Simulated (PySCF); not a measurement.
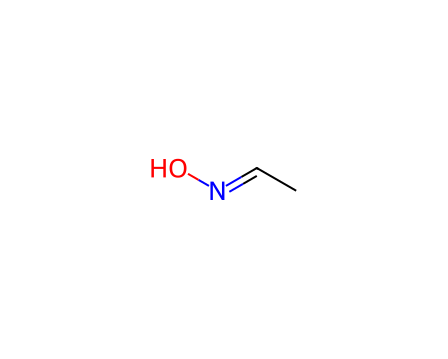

Source: calculation with PySCF.

Skeletal drawing of a molecule.

### Write the SMILES.

C/C=N/O

### What is the molecular formula?

C2H5NO.

The PBE0-D3(BJ)/def2-SVP geometry optimisation behind this (9 atoms in its input) took 19 s of wall time on one thread (processor not recorded).
